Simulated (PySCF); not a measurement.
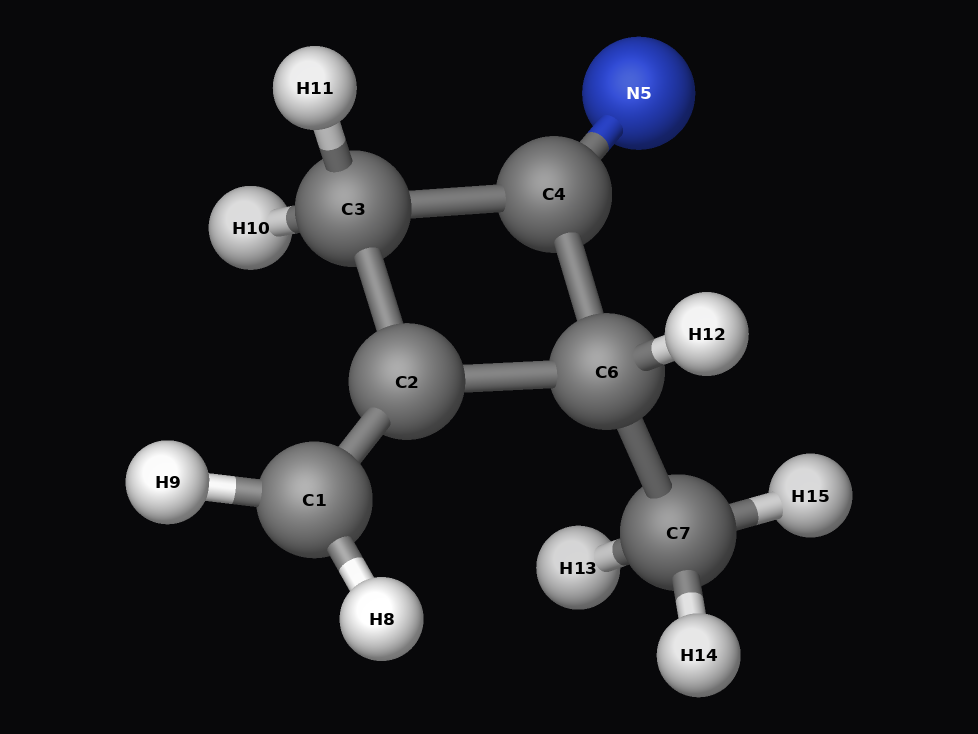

The species is neutral and a spin doublet. The geometry was computed by an optimisation with GFN2-xTB. No frequency run is at hand to confirm it as a minimum. Level of theory: UKS B3LYP, pcH-1 on C H N, non-relativistic (PySCF 2.14.0). Fermi-contact and spin-dipolar terms alone, no spin-orbit part.

Question: Which nucleus has the largest dipolar (anisotropic) hyperfine coupling?

Answer: 14N at N5: principal values −42.0, −32.9, 74.9 MHz.

List the isotropic and dipolar parts for the nuclei with the largest dipolar parts, one of each equivalent set.

| atom | isotope | a_iso (MHz) | dipolar part (MHz) |
| --- | --- | --- | --- |
| N5 | 14N | 19.4 | −42.0, −32.9, 74.9 |
| C6 | 13C | 115.7 | −16.3, −15.7, 32.0 |
| C3 | 13C | 119.9 | −14.0, −13.4, 27.4 |
| C4 | 13C | −75.8 | −14.8, −3.4, 18.2 |
| H12 | 1H | −10.6 | −7.8, −1.6, 9.4 |
| H11 | 1H | −11.2 | −7.0, −1.7, 8.7 |
| H10 | 1H | −11.0 | −7.1, −1.6, 8.6 |
| H15 | 1H | 0.6 | −3.1, −1.6, 4.7 |

The PySCF run behind this (15 atoms in its input) took 56 s of wall time on one thread of Arm Neoverse V2, with a peak memory of 1 GiB. The host was shared with other jobs.
